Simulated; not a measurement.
# Simulated STM of honeycomb BP on Zr(0001)

Wanted: filled- and empty-state images of honeycomb BP on Zr(0001).

Method: plane-wave DFT, PBE-D3(BJ), built-in PAW, in the first sound run; inputs show where later runs differ.

## 1. Set-up

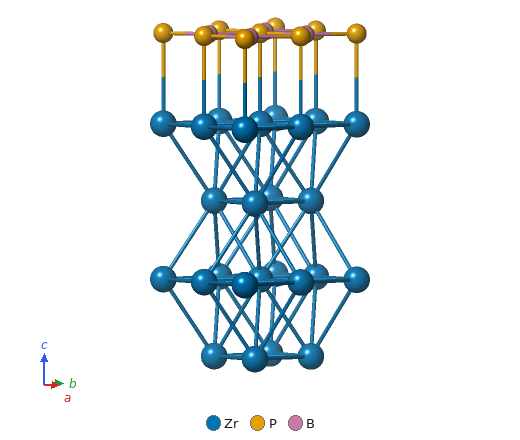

The cell as given, from the side, with the c axis up (zirconium blue, phosphorus orange, boron pink). 2×2×1 cells are drawn. Some periodic images of atoms are drawn too.

The cell holds 6 atoms: 4 Zr, 1 P and 1 B. Cell: a = 3.210 Å, b = 3.210 Å, c = 27.718 Å, α = 90.0°, β = 90.0°, γ = 120.0°. Vacuum lies along c.

## 2. Relaxation

The structure is relaxed first, because levels and dipoles at a surface follow the positions of the outer atoms.

input.yaml reads:

```yaml
crystal:
  lattice:
    - [3.21, 0.0, 0.0]
    - [-1.605, 2.7799415461, 0.0]
    - [0.0, 0.0, 27.718085]
  atoms:
    - { symbol: Zr, position: [0.33333333, 0.66666667, 0.3066589918] }
    - { symbol: Zr, position: [0.0, 0.0, 0.3994754688] }
    - { symbol: Zr, position: [0.33333333, 0.66666667, 0.4922919459] }
    - { symbol: Zr, position: [0.0, 0.0, 0.5851084229] }
    - { symbol: P, position: [0.0, 0.0, 0.6933410082] }
    - { symbol: B, position: [0.66666666, 0.33333334, 0.6933410082] }
kpoints:
  mp_grid: { grid: [10, 10, 1] }
hamiltonian:
  xc: pbe
  dispersion: d3bj
scf:
  occupations: { method: fermi_dirac, width: 0.1 }
  convergence: { dr2_threshold: 1.0e-08 }
efield:
  axis: 3
  dipole_correction: true
  ramp_position: 0.97
  ramp_width: 0.06
relax:
  f_tol: 0.015
  max_steps: 90
  constraints: [{ sites: [0, 1] }]
output:
  write_potential: true
  write_density: true
  volumetric_format: npy
```

Run with:

```sh
> dft run input.yaml --threads 2 --pin off --max-ram 3072MiB --backend cpu --events-out ev --progress --plain --runs-dir out
```

Numbers of over 12 decimals in the logs are rounded to 6 here.

Output:

```text
Engine: dft, aarch64-unknown-linux-gnu
Pseudopotentials: kind: paw
Pseudopotential: Zr, paw, valence charge 12, recommended cutoff 420 eV (normal), Zr.paw
Pseudopotential: P, paw, valence charge 5, recommended cutoff 420 eV (normal), P.paw
Pseudopotential: B, paw, valence charge 3, recommended cutoff 420 eV (normal), B.paw
Functional definition: PBE
  parameter kappa = 0.804
  parameter beta = 0.066725
  exchange = pbe_x(kappa = kappa, mu = beta*pi^2/3)
  correlation = pbe_c(beta = beta)
Crystal: 6 atoms, lattice volume = 247.345 Å³
Basis set: ecut = 420 eV, 4929 PW (Γ), exchange–correlation on 48×48×384 points (8 copies of the dense FFT grid, shifted against one another)
Bands: 34, of which v1, the nominal top of the filled ones, is band 28 counted from 1 (27 counted from 0)
Symmetry: 6 space group operations
Space group: P3m1 (ITA 156), of the structure as read, at distance tolerance 6.3e-5 Å
k-points: 14 of 100 (time reversal used)
Non-local potential: Zr, projectors of the file, l = 0: 3, l = 1: 2, l = 2: 2, l = 3: 2
Non-local potential: P, projectors of the file, l = 0: 2, l = 1: 2, l = 2: 2
Non-local potential: B, projectors of the file, l = 0: 2, l = 1: 2, l = 2: 1
PAW form: soft (Blöchl's): semilocal exchange-correlation on the pseudo side does not see the compensation charge
PAW one-centre angular grid: Zr, 590 points (default); XC on 64 Gauss nodes
PAW one-centre angular grid: P, 110 points (default); XC on 64 Gauss nodes
PAW one-centre angular grid: B, 110 points (default); XC on 64 Gauss nodes
Initial density: superposition of atomic densities (neutral atoms: chi_scale 0, normalization atom), corrected by the library's trained network
Initial wavefunctions: pseudopotential atomic-orbital guess
Functional: x = pbe(κ = 0.804, μ = 0.219515), c = pbe(β = 0.066725)
SCF iter   1: F=—  HF=-17648.132507 eV  |F-HF|=—  |Δ(HF+E_count)|=         —  Δρ=6.47e-3  dr2=3.47e0  ethr=1.77e-3  p=-0.028 e·Å  D=-2.04e-2 V/Å  ΔV_dip=0.56 eV  dr2_dipole=1.37e0  V_vac-E_F(+/−)=4.69/4.12 eV  ⟨swp⟩=10.1  Hψ=2444  notcnv=0
efield: sawtooth ramp at fractional position 0.9700 (set: `efield.ramp_position`, or a place that a band, a saddle search or an elastic batch's reference lends), width 0.0600; the density the first Hamiltonian is built on has a dipole p = -0.028 e·Å; the dipole correction subtracts the counter field D = -2.04e-2 V/Å, which shifts the + side's vacuum level by +0.56 eV against the − side's; the planar-averaged density in the ramp window peaks in size at 4.6e-5 e/Å³
preconditioner: auto → LDOS  [metal: Δε(μ)=0.028 eV  Ē_g=4.140 eV  σ=0.100 eV  W_gap=0.07  n_scr=18 (ndim 8)  ℏωp=11.6 eV  f_vac=0.464  D(μ)=7.39/eV (n_scr^D=50)  β→1.0]
SCF iter   2: F=—  HF=-17648.073588 eV  |F-HF|=—  |Δ(HF+E_count)|=   5.89e-2  Δρ=1.90e-3  dr2=3.74e-2  ethr=1.77e-3  p=-0.003 e·Å  D=-1.98e-3 V/Å  ΔV_dip=0.06 eV  dr2_dipole=5.84e-3  V_vac-E_F(+/−)=4.24/4.18 eV  ⟨swp⟩=1.3  Hψ=592  notcnv=0
SCF iter   3: F=—  HF=-17648.073326 eV  |F-HF|=—  |Δ(HF+E_count)|=   2.62e-4  Δρ=6.46e-4  dr2=7.60e-3  ethr=6.68e-5  p=-0.000 e·Å  D=-2.89e-4 V/Å  ΔV_dip=0.01 eV  dr2_dipole=1.43e-4  V_vac-E_F(+/−)=4.21/4.20 eV  ⟨swp⟩=2.1  Hψ=654  notcnv=0
SCF iter   4: F=—  HF=-17648.073345 eV  |F-HF|=—  |Δ(HF+E_count)|=   1.93e-5  Δρ=2.17e-4  dr2=3.20e-4  ethr=1.36e-5  p=0.000 e·Å  D=1.47e-4 V/Å  ΔV_dip=-0.00 eV  dr2_dipole=3.70e-5  V_vac-E_F(+/−)=4.19/4.20 eV  ⟨swp⟩=1.6  Hψ=512  notcnv=0
SCF iter   5: F=—  HF=-17648.073351 eV  |F-HF|=—  |Δ(HF+E_count)|=   5.76e-6  Δρ=6.36e-5  dr2=3.07e-5  ethr=5.71e-7  p=0.001 e·Å  D=5.27e-4 V/Å  ΔV_dip=-0.01 eV  dr2_dipole=3.99e-6  V_vac-E_F(+/−)=4.18/4.20 eV  ⟨swp⟩=2.3  Hψ=771  notcnv=0
SCF iter   6: F=—  HF=-17648.073355 eV  |F-HF|=—  |Δ(HF+E_count)|=   4.24e-6  Δρ=2.22e-5  dr2=7.54e-6  ethr=5.48e-8  p=0.001 e·Å  D=5.32e-4 V/Å  ΔV_dip=-0.01 eV  dr2_dipole=1.61e-7  V_vac-E_F(+/−)=4.19/4.20 eV  ⟨swp⟩=2.1  Hψ=724  notcnv=0
SCF iter   7: F=—  HF=-17648.073355 eV  |F-HF|=—  |Δ(HF+E_count)|=   2.01e-7  Δρ=5.71e-6  dr2=1.85e-7  ethr=1.35e-8  p=0.001 e·Å  D=5.81e-4 V/Å  ΔV_dip=-0.02 eV  dr2_dipole=9.93e-9  V_vac-E_F(+/−)=4.18/4.20 eV  ⟨swp⟩=2.1  Hψ=646  notcnv=0
SCF iter   8: F=—  HF=-17648.073355 eV  |F-HF|=—  |Δ(HF+E_count)|=   1.17e-7  Δρ=2.05e-6  dr2=2.40e-8  ethr=3.30e-10  p=0.001 e·Å  D=5.87e-4 V/Å  ΔV_dip=-0.02 eV  dr2_dipole=4.85e-10  V_vac-E_F(+/−)=4.18/4.20 eV  ⟨swp⟩=3.0  Hψ=969  notcnv=0
SCF iter   9: F=-17648.073355 eV  HF=-17648.073355 eV  |F-HF|=1.20e-9  |Δ(HF+E_count)|=   1.58e-8  Δρ=6.43e-7  dr2=3.45e-9  ethr=1.79e-11  p=0.001 e·Å  D=5.94e-4 V/Å  ΔV_dip=-0.02 eV  dr2_dipole=5.99e-10  V_vac-E_F(+/−)=4.18/4.20 eV  ⟨swp⟩=9.6  Hψ=3430  notcnv=0
SCF 1 converged in 9 iterations: F = -17648.073355 eV  dr2 = 3.45e-9
  greatest PAW one-centre occupation: 0.996 electrons in one spin orbital (limit 2), on the Zr atom at site 0 (counted from 0), in its partial waves of l = 0
relax step   1: F+E_penalty+E_count = -17648.07335520 eV  Δ(F+E_penalty+E_count) = +0.000e0 eV  max|allowed force component| = 9.480e-1 eV/Å  Δτ_max = 0.0000 Å  (9 SCF iters, accepted)
Initial density: handed on by an earlier stage of this run
Initial wavefunctions: those handed on with the density
SCF iter   1: F=—  HF=-17648.654846 eV  |F-HF|=—  |Δ(HF+E_count)|=         —  Δρ=1.32e-2  dr2=7.53e0  ethr=3.10e-3  p=0.001 e·Å  D=5.94e-4 V/Å  ΔV_dip=-0.02 eV  dr2_dipole=2.08e0  V_vac-E_F(+/−)=4.22/4.24 eV  ⟨swp⟩=6.2  Hψ=1502  notcnv=0
efield: sawtooth ramp at fractional position 0.9700 (set: `efield.ramp_position`, or a place that a band, a saddle search or an elastic batch's reference lends), width 0.0600; the density the first Hamiltonian is built on has a dipole p = 0.001 e·Å; the dipole correction subtracts the counter field D = 5.94e-4 V/Å, which shifts the + side's vacuum level by -0.02 eV against the − side's; the planar-averaged density in the ramp window peaks in size at 5.5e-7 e/Å³
preconditioner: auto → LDOS  [metal: Δε(μ)=0.067 eV  Ē_g=4.385 eV  σ=0.100 eV  W_gap=0.16  n_scr=18 (ndim 8)  ℏωp=11.6 eV  f_vac=0.472  D(μ)=6.75/eV (n_scr^D=18)  β→1.0]
SCF iter   2: F=—  HF=-17648.519192 eV  |F-HF|=—  |Δ(HF+E_count)|=   1.36e-1  Δρ=8.22e-3  dr2=6.79e-1  ethr=3.10e-3  p=0.034 e·Å  D=2.45e-2 V/Å  ΔV_dip=-0.68 eV  dr2_dipole=5.86e-3  V_vac-E_F(+/−)=3.52/4.20 eV  ⟨swp⟩=2.2  Hψ=828  notcnv=0
SCF iter   3: F=—  HF=-17648.402202 eV  |F-HF|=—  |Δ(HF+E_count)|=   1.17e-1  Δρ=2.57e-3  dr2=1.10e-1  ethr=1.21e-3  p=-0.001 e·Å  D=-4.78e-4 V/Å  ΔV_dip=0.01 eV  dr2_dipole=1.98e-2  V_vac-E_F(+/−)=4.23/4.21 eV  ⟨swp⟩=2.4  Hψ=779  notcnv=0
[...]
SCF iter   8: F=—  HF=-17648.606739 eV  |F-HF|=—  |Δ(HF+E_count)|=   1.45e-7  Δρ=3.32e-6  dr2=3.40e-8  ethr=2.25e-9  p=-0.012 e·Å  D=-8.46e-3 V/Å  ΔV_dip=0.23 eV  dr2_dipole=1.77e-10  V_vac-E_F(+/−)=4.46/4.23 eV  ⟨swp⟩=2.5  Hψ=810  notcnv=0
SCF iter   9: F=—  HF=-17648.606739 eV  |F-HF|=—  |Δ(HF+E_count)|=   5.17e-8  Δρ=1.34e-6  dr2=1.06e-8  ethr=1.79e-11  p=-0.012 e·Å  D=-8.45e-3 V/Å  ΔV_dip=0.23 eV  dr2_dipole=1.71e-9  V_vac-E_F(+/−)=4.46/4.23 eV  ⟨swp⟩=9.8  Hψ=3600  notcnv=0
SCF iter  10: F=-17648.606739 eV  HF=-17648.606739 eV  |F-HF|=1.58e-9  |Δ(HF+E_count)|=   1.67e-8  Δρ=3.17e-7  dr2=1.21e-9  ethr=1.79e-11  p=-0.012 e·Å  D=-8.45e-3 V/Å  ΔV_dip=0.23 eV  dr2_dipole=2.05e-10  V_vac-E_F(+/−)=4.46/4.23 eV  ⟨swp⟩=8.8  Hψ=3006  notcnv=0
SCF 3 converged in 10 iterations: F = -17648.606739 eV  dr2 = 1.21e-9
relax step   3: F+E_penalty+E_count = -17648.60673868 eV  Δ(F+E_penalty+E_count) = -2.134e-1 eV  max|allowed force component| = 1.115e0 eV/Å  Δτ_max = 0.1949 Å  (10 SCF iters, accepted)
[...]
relax step   4: F+E_penalty+E_count = -17648.84637402 eV  Δ(F+E_penalty+E_count) = -2.396e-1 eV  max|allowed force component| = 7.662e-1 eV/Å  Δτ_max = 0.1950 Å  (9 SCF iters, accepted)
[...]
relax step   5: F+E_penalty+E_count = -17648.92460197 eV  Δ(F+E_penalty+E_count) = -7.823e-2 eV  max|allowed force component| = 3.385e-1 eV/Å  Δτ_max = 0.1946 Å  (10 SCF iters, accepted)
[...]
relax step   6: F+E_penalty+E_count = -17648.97655854 eV  Δ(F+E_penalty+E_count) = -5.196e-2 eV  max|allowed force component| = 1.730e-1 eV/Å  Δτ_max = 0.2000 Å  (9 SCF iters, accepted)
[...]
relax step   7: F+E_penalty+E_count = -17648.98704616 eV  Δ(F+E_penalty+E_count) = -1.049e-2 eV  max|allowed force component| = 8.782e-2 eV/Å  Δτ_max = 0.1648 Å  (9 SCF iters, accepted)
SCF iter   1: F=—  HF=-17648.990229 eV  |F-HF|=—  |Δ(HF+E_count)|=         —  Δρ=1.25e-3  dr2=4.91e-2  ethr=5.36e-4  p=-0.053 e·Å  D=-3.88e-2 V/Å  ΔV_dip=1.08 eV  dr2_dipole=3.04e-3  V_vac-E_F(+/−)=5.28/4.20 eV  ⟨swp⟩=2.2  Hψ=944  notcnv=0
efield: sawtooth ramp at fractional position 0.9700 (set: `efield.ramp_position`, or a place that a band, a saddle search or an elastic batch's reference lends), width 0.0600; the density the first Hamiltonian is built on has a dipole p = -0.053 e·Å; the dipole correction subtracts the counter field D = -3.88e-2 V/Å, which shifts the + side's vacuum level by +1.08 eV against the − side's; the planar-averaged density in the ramp window peaks in size at 5.9e-7 e/Å³
preconditioner: auto → LDOS  [metal: Δε(μ)=0.029 eV  Ē_g=4.000 eV  σ=0.100 eV  W_gap=0.07  n_scr=18 (ndim 8)  ℏωp=11.6 eV  f_vac=0.483  D(μ)=6.55/eV (n_scr^D=18)  β→1.0]
SCF iter   2: F=—  HF=-17648.988832 eV  |F-HF|=—  |Δ(HF+E_count)|=   1.40e-3  Δρ=4.28e-4  dr2=1.96e-3  ethr=8.76e-5  p=-0.053 e·Å  D=-3.90e-2 V/Å  ΔV_dip=1.08 eV  dr2_dipole=5.81e-4  V_vac-E_F(+/−)=5.29/4.21 eV  ⟨swp⟩=1.0  Hψ=588  notcnv=0
SCF iter   3: F=—  HF=-17648.988681 eV  |F-HF|=—  |Δ(HF+E_count)|=   1.51e-4  Δρ=1.84e-4  dr2=4.42e-4  ethr=3.50e-6  p=-0.053 e·Å  D=-3.89e-2 V/Å  ΔV_dip=1.08 eV  dr2_dipole=1.06e-4  V_vac-E_F(+/−)=5.29/4.21 eV  ⟨swp⟩=2.0  Hψ=762  notcnv=0
SCF iter   4: F=—  HF=-17648.988642 eV  |F-HF|=—  |Δ(HF+E_count)|=   3.96e-5  Δρ=4.35e-5  dr2=4.63e-5  ethr=7.89e-7  p=-0.053 e·Å  D=-3.90e-2 V/Å  ΔV_dip=1.08 eV  dr2_dipole=3.13e-6  V_vac-E_F(+/−)=5.29/4.21 eV  ⟨swp⟩=2.3  Hψ=714  notcnv=0
SCF iter   5: F=—  HF=-17648.988651 eV  |F-HF|=—  |Δ(HF+E_count)|=   9.77e-6  Δρ=1.11e-5  dr2=1.42e-6  ethr=8.27e-8  p=-0.053 e·Å  D=-3.90e-2 V/Å  ΔV_dip=1.08 eV  dr2_dipole=1.32e-9  V_vac-E_F(+/−)=5.29/4.21 eV  ⟨swp⟩=1.7  Hψ=537  notcnv=0
SCF iter   6: F=—  HF=-17648.988646 eV  |F-HF|=—  |Δ(HF+E_count)|=   5.27e-6  Δρ=3.92e-6  dr2=1.57e-7  ethr=2.53e-9  p=-0.053 e·Å  D=-3.90e-2 V/Å  ΔV_dip=1.08 eV  dr2_dipole=3.35e-8  V_vac-E_F(+/−)=5.29/4.21 eV  ⟨swp⟩=2.1  Hψ=696  notcnv=0
SCF iter   7: F=—  HF=-17648.988646 eV  |F-HF|=—  |Δ(HF+E_count)|=   9.77e-8  Δρ=9.51e-7  dr2=1.95e-8  ethr=2.81e-10  p=-0.053 e·Å  D=-3.90e-2 V/Å  ΔV_dip=1.08 eV  dr2_dipole=1.05e-8  V_vac-E_F(+/−)=5.29/4.21 eV  ⟨swp⟩=2.2  Hψ=638  notcnv=0
SCF iter   8: F=-17648.988646 eV  HF=-17648.988646 eV  |F-HF|=2.07e-10  |Δ(HF+E_count)|=   7.13e-9  Δρ=2.64e-7  dr2=9.88e-10  ethr=1.79e-11  p=-0.053 e·Å  D=-3.90e-2 V/Å  ΔV_dip=1.08 eV  dr2_dipole=3.92e-10  V_vac-E_F(+/−)=5.29/4.21 eV  ⟨swp⟩=9.3  Hψ=3335  notcnv=0
SCF 8 converged in 8 iterations: F = -17648.988646 eV  dr2 = 9.88e-10
relax step   8: F+E_penalty+E_count = -17648.98864617 eV  Δ(F+E_penalty+E_count) = -1.600e-3 eV  max|allowed force component| = 7.581e-3 eV/Å  Δτ_max = 0.0265 Å  (8 SCF iters, accepted)
NSCF: frozen V_eff on 14 k-points
the band table was solved once a step of the walk had ended and its energy, with any forces and stress, was formed, with the checks that follow a solve (2102 applications of the Hamiltonian). They found nothing against the state; the energy, forces and stress were not computed again (output.eigenvalues in the input reference)
SCF converged after 8 iterations
Free energy (F): -17648.988646 eV
Harris-Foulkes:  -17648.988646 eV  (|F-HF|=2.07e-10)
Internal energy: -17648.774881 eV  (E = F + TS)
E sigma→0 (E₀):  -17648.881764 eV
Entropy (-TS):   -0.213765 eV (-35.627 meV/atom)
Fermi energy:    3.578961 eV
Dipole field:    D = -0.039024 V/Å  (p = -0.053342 e·Å, saw-weighted, corrected)
Work function:   Φ+ = 5.2934 eV   Φ− = 4.2117 eV
Levels:          The Fermi level and band energies are counted from a zero that moves with the ramp; work functions are not
--- Per-component energies (eV) ---
  E_band       = -899.921142
  E_kinetic    = 1449.154469
  E_local      = -49540.769577  (includes V_loc(G=0)·N_el)
  E_nonlocal   = 367.709082
  E_hartree    = 24009.198608
  E_xc         = -738.780473
  E_vxc        = -860.621557  (∫ρ·V_xc dr)
  E_paw        = -12464.475198  (= ΣΔE_a)
  E_vpaw       = -332.463881  (= ΣTr[D̂ρ^β])
  E_aug_tail   = 0.000099  (compensation charges beyond the density's cutoff)
  E_efield     = 0.001041  (sawtooth field / dipole correction)
  E_vefield    = -1.329777  (∫n·V_field dr)
  E_ewald      = 19271.468015
  E_disp       = -2.280947  (pairwise vdW)
  E_smearing   = -0.213765  (= −TS)
  E_closure    = -0.000000  (closes the sum)
  Σ components = -17648.988646   (vs F -17648.988646, Δ=0.00e0)
--- Forces (eV/Å), atoms counted from 1 ---
  atom   1  Zr     0.00000000     0.00000000     0.44325001
  atom   2  Zr    -0.00000000    -0.00000000    -0.45687107
  atom   3  Zr     0.00000000     0.00000000     0.00758058
  atom   4  Zr     0.00000000    -0.00000000    -0.00207053
  atom   5  P      0.00000000     0.00000000     0.00601709
  atom   6  B      0.00000000    -0.00000000     0.00210387
  max |Σ_I F_I| component: 9.94e-6 eV/Å
--- Band table (eV; the first three rows and the last of 14) ---
  k-point 0: bands = [... 24 lower, 3.5319, 3.5864, 4.3524, 4.4374, 4.4701, 4.4701, 4.5306, 4.5306, ... 2 higher]
  k-point 1: bands = [... 24 lower, 3.4056, 3.5914, 3.9535, 4.0540, 4.2986, 4.4730, 4.6931, 4.7523, ... 2 higher]
  k-point 2: bands = [... 24 lower, 2.9147, 3.1408, 3.4558, 3.5497, 3.7619, 4.2254, 4.5053, 4.8229, ... 2 higher]
  k-point 13: bands = [... 24 lower, 2.4587, 2.6367, 2.9083, 3.4117, 3.6157, 3.6915, 3.8626, 4.0241, ... 2 higher]
--- Relaxed structure (8 steps of the walk, 8 accepted, 0 SCFs on fresh bases) ---
  F+E_penalty+E_count = -17648.98864617 eV   max|allowed force component| = 7.581e-3 eV/Å
  atoms:
    - { symbol: Zr, position: [0.333333, 0.666667, 0.3066589918] }
    - { symbol: Zr, position: [9.251858524756629e-17, 6.167905738316459e-18, 0.3994754688] }
    - { symbol: Zr, position: [0.333333, 0.666667, 0.491071] }
    - { symbol: Zr, position: [9.465458752476204e-17, 6.167905738316464e-18, 0.587038] }
    - { symbol: P, position: [7.688281800233631e-17, 6.167905738316453e-18, 0.679216] }
    - { symbol: B, position: [0.666667, 0.333333, 0.653894] }
```

Elapsed: 81 s, on 2 threads of Arm Neoverse N1, shared host; peak memory 0.49 GiB; 2.6 min of CPU time.

Step by step:

| step | energy less that of the first step (eV) | largest force component (eV/Å) |
| --- | --- | --- |
| 1 | 0.0000 | 0.9480 |
| 2 | -0.3200 | 0.9142 |
| 3 | -0.5334 | 1.1151 |
| 4 | -0.7730 | 0.7662 |
| 5 | -0.8512 | 0.3385 |
| 6 | -0.9032 | 0.1730 |
| 7 | -0.9137 | 0.0878 |
| 8 | -0.9153 | 0.0076 |

The run keeps the 6 symmetry operations that it works with, so distortions that break them were not tested.

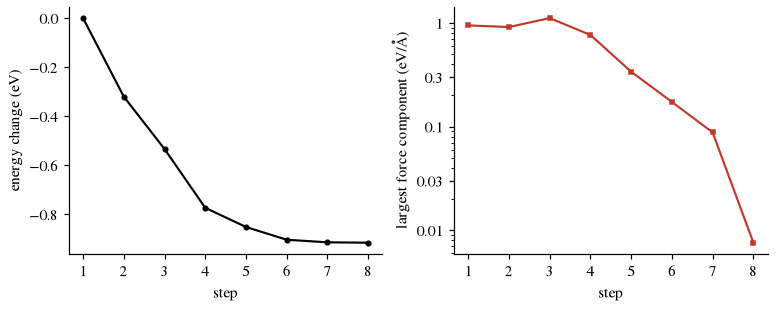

Energy and largest force along the relaxation.

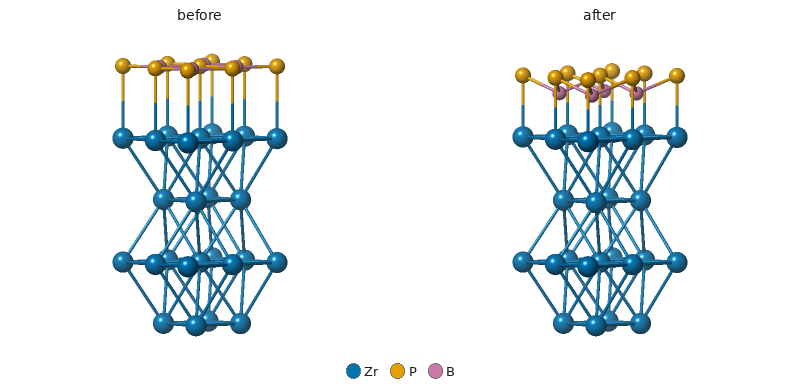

The structure before and after the relaxation, drawn at the same scale.

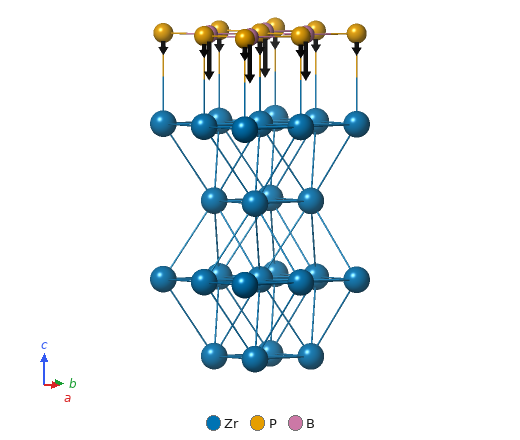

Displacements in the relaxation, exaggerated; the longest in the cell stands for 1.09 Å. 2×2×1 cells are drawn. Some periodic images of atoms are drawn too.

The atoms that moved most (Å):

| atom | dx | dy | dz | length |
| --- | --- | --- | --- | --- |
| B6 | 0.000 | 0.000 | -1.093 | 1.093 |
| P5 | 0.000 | 0.000 | -0.392 | 0.392 |
| Zr4 | 0.000 | 0.000 | 0.053 | 0.053 |
| Zr3 | 0.000 | 0.000 | -0.034 | 0.034 |

Final coordinates:

```cif
data_structure
_symmetry_space_group_name_H-M 'P 1'
_symmetry_Int_Tables_number 1
_cell_length_a 3.2100
_cell_length_b 3.2100
_cell_length_c 27.7181
_cell_angle_alpha 90.000
_cell_angle_beta 90.000
_cell_angle_gamma 120.000
_cell_volume 247.35
loop_
_atom_site_label
_atom_site_type_symbol
_atom_site_fract_x
_atom_site_fract_y
_atom_site_fract_z
_atom_site_occupancy
Zr1 Zr 0.33333 0.66667 0.30666 1
Zr2 Zr 0.00000 0.00000 0.39948 1
Zr3 Zr 0.33333 0.66667 0.49107 1
Zr4 Zr 0.00000 0.00000 0.58704 1
P5 P 0.00000 0.00000 0.67922 1
B6 B 0.66667 0.33333 0.65389 1
```

Numbers from this step:

```yaml
energy_at_zero_smearing: -17648.8818 eV
work_function_upper_face: 5.293 eV
work_function_lower_face: 4.212 eV
dipole_along_the_normal: -0.05334 e·Å
step_between_the_vacuum_levels: 1.082 eV
```

The relaxation took 8 steps and lowered the energy by 0.92 eV; the largest force on the free atoms ends at 0.0076 eV/Å.

The work function of the upper face is 5.29 eV.

(Part 1 of 3 ends here.)

[Logs are printed without paths, hosts, clocks, repeated set-up lines and the standing remarks that a program may print on its own settings, such as how far it seeks lower states.]

[Hosts, paths, dates, database ids (printed as entryN), source tags and the programs' standing remarks are cut or masked in the printed files.]
